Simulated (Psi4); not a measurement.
C₆H₁₂Cl₄Si₄: property calculation (part 2 of 2)

Continued. System: C₆H₁₂Cl₄Si₄. Method: HF/6-31G*, RHF (Psi4 1.11). The geometry comes from this level: GFN2-xTB.

Log, continued
```
    1     0.00000000000000     1.16972877087621     0.03360162017653     0.00828079505358     0.00145947614621
    2     1.16972877087621     0.00000000000000     0.95717563427943     0.06380592462535     0.00845278085151
    3     0.03360162017653     0.95717563427943     0.00000000000000     0.96083925701042     0.03274541101776
    4     0.00828079505358     0.06380592462535     0.96083925701042     0.00000000000000     1.16943654092792
    5     0.00145947614621     0.00845278085151     0.03274541101776     1.16943654092792     0.00000000000000
    6     0.00035012445218     0.00658077547239     0.02341142403458     0.95632677976859     0.03463326924339
    7     0.00828658565662     0.06352644550892     0.00654498535767     0.06461553346513     0.00821145035375
    8     0.00146008094896     0.00844796876766     0.00034815979138     0.00831848959581     0.00148495633841
    9     0.03349553879162     0.95576682658217     0.02528740251420     0.00655267474330     0.00035238103018
   10     0.00035054757837     0.00658676691162     0.00066151920658     0.00656868339125     0.00035126746380
   11     0.00830008865847     0.06383708844075     0.00655041888688     0.06356117349210     0.00838015506578
   12     0.00145755480310     0.00845261256136     0.00034688063615     0.00833393058544     0.00146130967312
   13     0.03347146976956     0.95790084202820     0.02367549887152     0.00654018729759     0.00034524964186
   14     0.00035368404000     0.00660364747771     0.02350449509774     0.95878996783143     0.03306841903987
   15     0.00097867086706     0.02493862724534     0.90637251328612     0.02454251709007     0.00098323375365
   16     0.00098033471286     0.02540229510614     0.90674881930788     0.02455491322940     0.00100378882822
   17     0.00003021202064     0.00023188633679     0.00078989792314     0.02578008247496     0.00097803652225
   18     0.00005950495035     0.00043805210833     0.00505023382107     0.02507165767280     0.00098202951686
   19     0.00097627595177     0.02572468597674     0.00080231767238     0.00022263132211     0.00003072849504
   20     0.00097772205165     0.02581621720205     0.00508745164657     0.00043427577032     0.00005903826052
   21     0.00005932171689     0.00043776360358     0.00002906443308     0.00023024290541     0.00003053869928
   22     0.00003027040424     0.00023084489831     0.00003065328232     0.00044181130534     0.00005899239187
   23     0.00098214295838     0.02507688273605     0.00082034863629     0.00021875941635     0.00003107424582
   24     0.00098024619401     0.02475717182310     0.00518285190822     0.00043039458682     0.00006040232257
   25     0.00003027756118     0.00022964174931     0.00080011245860     0.02506644996307     0.00100755644521
   26     0.00005874001820     0.00044009273581     0.00504552903822     0.02514095988615     0.00097940591700

                 6                   7                   8                   9                  10

    1     0.00035012445218     0.00828658565662     0.00146008094896     0.03349553879162     0.00035054757837
    2     0.00658077547239     0.06352644550892     0.00844796876766     0.95576682658217     0.00658676691162
    3     0.02341142403458     0.00654498535767     0.00034815979138     0.02528740251420     0.00066151920658
    4     0.95632677976859     0.06461553346513     0.00831848959581     0.00655267474330     0.00656868339125
    5     0.03463326924339     0.00821145035375     0.00148495633841     0.00035238103018     0.00035126746380
    6     0.00000000000000     0.95847813517841     0.03406966000731     0.02356744892852     0.02342087531878
    7     0.95847813517841     0.00000000000000     1.16929910059834     0.96089311486102     0.95929124399602
    8     0.03406966000731     1.16929910059834     0.00000000000000     0.03274428195893     0.03360119062996
    9     0.02356744892852     0.96089311486102     0.03274428195893     0.00000000000000     0.02347966986740
   10     0.02342087531878     0.95929124399602     0.03360119062996     0.02347966986740     0.00000000000000
   11     0.00658647108313     0.06433721731784     0.00837298850189     0.00656007770166     0.95604947239435
   12     0.00035130327126     0.00820310896533     0.00147797820306     0.00035227355845     0.03444912279834
   13     0.00066050256942     0.00653443535343     0.00034630559492     0.02483252567624     0.02343782153256
   14     0.02476536105065     0.00651518664276     0.00035196614500     0.00066353137232     0.02528196969121
   15     0.00082065945215     0.00022223091291     0.00003109767634     0.00083977621257     0.00002943160644
   16     0.00525827123192     0.00043656508647     0.00005953580553     0.00519891163495     0.00003106180976
   17     0.90542279814204     0.02496998247494     0.00100072980768     0.00079193660419     0.00512935718777
   18     0.90517507465291     0.02521477809042     0.00097542296569     0.00503344152041     0.00080363740209
   19     0.00080005708496     0.02455871859512     0.00100126064744     0.90573702797168     0.00518427296193
   20     0.00520887218963     0.02457411334628     0.00100900459141     0.90591170542207     0.00080041417177
   21     0.00080297285955     0.02513129939043     0.00097429232540     0.00504257327258     0.90523639458515
   22     0.00518056601579     0.02478264353639     0.00100804870151     0.00079560034380     0.90574989139215
   23     0.00003092595534     0.00043450874041     0.00005997749639     0.00522488370844     0.00526258330116
   24     0.00002988648194     0.00022045784863     0.00003123715119     0.00084449441354     0.00082983843416
   25     0.00522394326845     0.00042886052694     0.00005941954045     0.00003031582718     0.00519268919225
   26     0.00079825439617     0.00021787997948     0.00003105697365     0.00002910056145     0.00079768454957

                11                  12                  13                  14                  15

    1     0.00830008865847     0.00145755480310     0.03347146976956     0.00035368404000     0.00097867086706
    2     0.06383708844075     0.00845261256136     0.95790084202820     0.00660364747771     0.02493862724534
    3     0.00655041888688     0.00034688063615     0.02367549887152     0.02350449509774     0.90637251328612
    4     0.06356117349210     0.00833393058544     0.00654018729759     0.95878996783143     0.02454251709007
    5     0.00838015506578     0.00146130967312     0.00034524964186     0.03306841903987     0.00098323375365
    6     0.00658647108313     0.00035130327126     0.00066050256942     0.02476536105065     0.00082065945215
    7     0.06433721731784     0.00820310896533     0.00653443535343     0.00651518664276     0.00022223091291
    8     0.00837298850189     0.00147797820306     0.00034630559492     0.00035196614500     0.00003109767634
    9     0.00656007770166     0.00035227355845     0.02483252567624     0.00066353137232     0.00083977621257
   10     0.95604947239435     0.03444912279834     0.02343782153256     0.02528196969121     0.00002943160644
   11     0.00000000000000     1.16957314326744     0.96082709456808     0.95750558422651     0.00043033874448
   12     1.16957314326744     0.00000000000000     0.03271630251436     0.03331765014898     0.00006017385555
   13     0.96082709456808     0.03271630251436     0.00000000000000     0.02359093895039     0.00513287739548
   14     0.95750558422651     0.03331765014898     0.02359093895039     0.00000000000000     0.00518852554024
   15     0.00043033874448     0.00006017385555     0.00513287739548     0.00518852554024     0.00000000000000
   16     0.00022050723349     0.00003094501572     0.00080807643080     0.00082260155539     0.00487804077883
   17     0.00044559663196     0.00005876659389     0.00003057135045     0.00505114977961     0.00003999499906
   18     0.00023462701706     0.00003028126504     0.00002909783716     0.00080767451204     0.00003745391275
   19     0.00043361514943     0.00005914143484     0.00505692701399     0.00002953637907     0.00003968697428
   20     0.00022293741838     0.00003063246412     0.00079426539324     0.00002997997232     0.00003641016017
   21     0.02507043397076     0.00098170885381     0.00504904131529     0.00081023640268     0.00000458547389
   22     0.02586867336245     0.00097543536066     0.00079248885988     0.00508387245255     0.00000479253057
   23     0.02454249711208     0.00099578000449     0.90701028093620     0.00083032211612     0.00003844665629
   24     0.02455976029414     0.00098225264361     0.90675558505991     0.00521710349411     0.00029570511982
   25     0.02538319896085     0.00100007415871     0.00079927389993     0.90635227279227     0.00003700934781
   26     0.02517767375272     0.00097758628229     0.00503658670682     0.90513701277791     0.00029636216928

                16                  17                  18                  19                  20

    1     0.00098033471286     0.00003021202064     0.00005950495035     0.00097627595177     0.00097772205165
    2     0.02540229510614     0.00023188633679     0.00043805210833     0.02572468597674     0.02581621720205
    3     0.90674881930788     0.00078989792314     0.00505023382107     0.00080231767238     0.00508745164657
    4     0.02455491322940     0.02578008247496     0.02507165767280     0.00022263132211     0.00043427577032
    5     0.00100378882822     0.00097803652225     0.00098202951686     0.00003072849504     0.00005903826052
    6     0.00525827123192     0.90542279814204     0.90517507465291     0.00080005708496     0.00520887218963
    7     0.00043656508647     0.02496998247494     0.02521477809042     0.02455871859512     0.02457411334628
    8     0.00005953580553     0.00100072980768     0.00097542296569     0.00100126064744     0.00100900459141
    9     0.00519891163495     0.00079193660419     0.00503344152041     0.90573702797168     0.90591170542207
   10     0.00003106180976     0.00512935718777     0.00080363740209     0.00518427296193     0.00080041417177
   11     0.00022050723349     0.00044559663196     0.00023462701706     0.00043361514943     0.00022293741838
   12     0.00003094501572     0.00005876659389     0.00003028126504     0.00005914143484     0.00003063246412
   13     0.00080807643080     0.00003057135045     0.00002909783716     0.00505692701399     0.00079426539324
   14     0.00082260155539     0.00505114977961     0.00080767451204     0.00002953637907     0.00002997997232
   15     0.00487804077883     0.00003999499906     0.00003745391275     0.00003968697428     0.00003641016017
   16     0.00000000000000     0.00003666335572     0.00029802641766     0.00003502668709     0.00029064784730
   17     0.00003666335572     0.00000000000000     0.00480526978840     0.00003991989511     0.00003674112292
   18     0.00029802641766     0.00480526978840     0.00000000000000     0.00003725681046     0.00029583027369
   19     0.00003502668709     0.00003991989511     0.00003725681046     0.00000000000000     0.00479456565579
   20     0.00029064784730     0.00003674112292     0.00029583027369     0.00479456565579     0.00000000000000
   21     0.00000479903134     0.00003574948414     0.00003984415916     0.00029629376627     0.00003713768376
   22     0.00000491945940     0.00029927846961     0.00003603623545     0.00003682281221     0.00004026421285
   23     0.00004028142528     0.00000488080053     0.00000475763210     0.00029166906624     0.00003535466098
   24     0.00003809976547     0.00000481369389     0.00000461500625     0.00003718339639     0.00003977101993
   25     0.00004076268177     0.00029217987133     0.00003676432871     0.00000482531365     0.00000485483143
   26     0.00003667124775     0.00003549046175     0.00003919292253     0.00000470303916     0.00000476011429

                21                  22                  23                  24                  25

    1     0.00005932171689     0.00003027040424     0.00098214295838     0.00098024619401     0.00003027756118
    2     0.00043776360358     0.00023084489831     0.02507688273605     0.02475717182310     0.00022964174931
    3     0.00002906443308     0.00003065328232     0.00082034863629     0.00518285190822     0.00080011245860
    4     0.00023024290541     0.00044181130534     0.00021875941635     0.00043039458682     0.02506644996307
    5     0.00003053869928     0.00005899239187     0.00003107424582     0.00006040232257     0.00100755644521
    6     0.00080297285955     0.00518056601579     0.00003092595534     0.00002988648194     0.00522394326845
    7     0.02513129939043     0.02478264353639     0.00043450874041     0.00022045784863     0.00042886052694
    8     0.00097429232540     0.00100804870151     0.00005997749639     0.00003123715119     0.00005941954045
    9     0.00504257327258     0.00079560034380     0.00522488370844     0.00084449441354     0.00003031582718
   10     0.90523639458515     0.90574989139215     0.00526258330116     0.00082983843416     0.00519268919225
   11     0.02507043397076     0.02586867336245     0.02454249711208     0.02455976029414     0.02538319896085
   12     0.00098170885381     0.00097543536066     0.00099578000449     0.00098225264361     0.00100007415871
   13     0.00504904131529     0.00079248885988     0.90701028093620     0.90675558505991     0.00079927389993
   14     0.00081023640268     0.00508387245255     0.00083032211612     0.00521710349411     0.90635227279227
   15     0.00000458547389     0.00000479253057     0.00003844665629     0.00029570511982     0.00003700934781
   16     0.00000479903134     0.00000491945940     0.00004028142528     0.00003809976547     0.00004076268177
   17     0.00003574948414     0.00029927846961     0.00000488080053     0.00000481369389     0.00029217987133
   18     0.00003984415916     0.00003603623545     0.00000475763210     0.00000461500625     0.00003676432871
   19     0.00029629376627     0.00003682281221     0.00029166906624     0.00003718339639     0.00000482531365
   20     0.00003713768376     0.00004026421285     0.00003535466098     0.00003977101993     0.00000485483143
   21     0.00000000000000     0.00480759633319     0.00029802320220     0.00003757552582     0.00003662478292
   22     0.00480759633319     0.00000000000000     0.00003684503327     0.00004026816198     0.00028966323496
   23     0.00029802320220     0.00003684503327     0.00000000000000     0.00491016994531     0.00004058925496
   24     0.00003757552582     0.00004026816198     0.00491016994531     0.00000000000000     0.00003691305435
   25     0.00003662478292     0.00028966323496     0.00004058925496     0.00003691305435     0.00000000000000
   26     0.00003890117316     0.00003545663447     0.00003655394545     0.00029653951254     0.00478894653948

                26

    1     0.00005874001820
    2     0.00044009273581
    3     0.00504552903822
    4     0.02514095988615
    5     0.00097940591700
    6     0.00079825439617
    7     0.00021787997948
    8     0.00003105697365
    9     0.00002910056145
   10     0.00079768454957
   11     0.02517767375272
   12     0.00097758628229
   13     0.00503658670682
   14     0.90513701277791
   15     0.00029636216928
   16     0.00003667124775
   17     0.00003549046175
   18     0.00003919292253
   19     0.00000470303916
   20     0.00000476011429
   21     0.00003890117316
   22     0.00003545663447
   23     0.00003655394545
   24     0.00029653951254
   25     0.00478894653948
   26     0.00000000000000

  Atomic Valences:

 #  #
 Irrep: 1
      1:    1.306740056358651
      2:    4.430590245904816
      3:    3.931452500294709
      4:    4.434104633410725
      5:    1.306587492191857
      6:    3.927954412109449
      7:    4.435928581783650
      8:    1.306564210764336
      9:    3.930027515078910
     10:    3.928577407374438
     11:    4.433030833252690
     12:    1.306675948919089
     13:    3.932174246567268
     14:    3.929672689488876
     15:    0.976279161761145
     16:    0.977260565686134
     17:    0.976341985792786
     18:    0.975540560819373
     19:    0.976235150073127
     20:    0.976572967483449
     21:    0.975523014949747
     22:    0.976661735425220
     23:    0.977258538986108
     24:    0.976623336857689
     25:    0.977213219585749
     26:    0.975481141335270

  Natural Orbital Occupations:

  Total Occupations:
  HONO-2 :   84  A    2.000
  HONO-1 :   85  A    2.000
  HONO-0 :   86  A    2.000
  LUNO+0 :   87  A    0.000
  LUNO+1 :   88  A    0.000
  LUNO+2 :   89  A    0.000
  LUNO+3 :   90  A    0.000

  Variable Map:
  ----------------------------------------------------------------------------
  "CURRENT ENERGY"           =>   -3228.163401227382
  "CURRENT REFERENCE ENERGY" =>   -3228.163401227382
  "DD SOLVATION ENERGY"      =>       0.000000000000
  "HF KINETIC ENERGY"        =>    3226.822474139727
  "HF POTENTIAL ENERGY"      =>   -6454.985875367109
  "HF TOTAL ENERGY"          =>   -3228.163401227382
  "HF VIRIAL RATIO"          =>       2.000415556511
  "NUCLEAR REPULSION ENERGY" =>    2029.806281510169
  "ONE-ELECTRON ENERGY"      =>   -8510.746026562454
  "PCM POLARIZATION ENERGY"  =>       0.000000000000
  "PE ENERGY"                =>       0.000000000000
  "SCF ITERATION ENERGY"     =>   -3228.163401227382
  "SCF ITERATIONS"           =>       8.000000000000
  "SCF TOTAL ENERGY"         =>   -3228.163401227382
  "TWO-ELECTRON ENERGY"      =>    3252.776343824903

  Array Variable Map:
  ----------------------------------------------------------------------------
  "CURRENT DIPOLE"           =>      -0.000367621896 ... 0.000618728061 1 by 3
  "SCF DIPOLE"               =>      -0.000367621896 ... 0.000618728061 1 by 3
  "SCF TOTAL ENERGIES"       =>   -3228.093598579328 ... -3228.163401227382 1 by 9

    Psi4 run time: 0:00:46.33
```

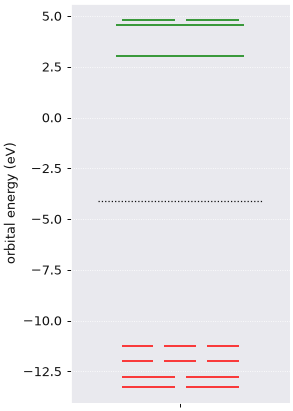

Figure 1. Orbital energies near the frontier; the dotted line parts filled from empty levels, and levels within 0.02 eV of each other stand side by side. Highest filled −11.25 eV, lowest empty 3.01 eV, 14.26 eV apart.

Results in brief

```csv
quantity,value
outcome,converged
total energy,−3228.163401 hartree
basis functions,266
HOMO,−11.25 eV
LUMO,3.01 eV
dipole moment,0.00 D
wall time,48 s
peak memory,1.5 GiB
```

Settings noted for this run: e_convergence set to 1e-07.

Hardware used: one thread of AMD EPYC 7R43 (Zen 3). The host was shared with other jobs.
